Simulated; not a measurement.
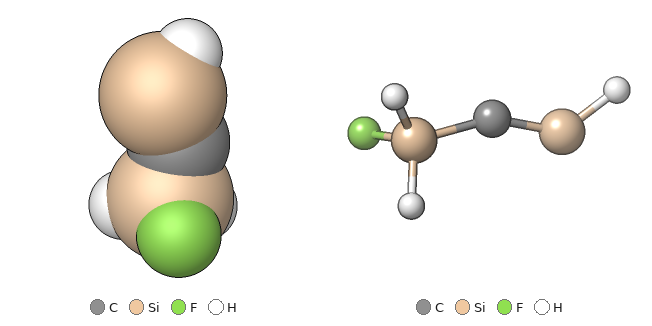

Two views of one molecule.

Computed geometry: PBE-D4/def2-SVP optimisation. No frequency run is at hand to confirm it as a minimum.

What is the molecular formula?

Answer. CH3FSi2, 7 atoms: 1 carbon, 3 hydrogen, 1 fluorine and 2 silicon.

How many atoms are distinct by symmetry?

Answer. 7: 1 C, 1 Si, 1 Si, 1 F, 1 H, 1 H, 1 H.

How many bonds of each kind are drawn?

Answer. 3 Si–H, 2 C–Si, 1 F–Si. Sticks follow a distance rule.

The run behind this (7 atoms in its input) took 25 s on 2 threads of Intel Xeon Platinum 8488C. The host was shared, and the program was a development build.
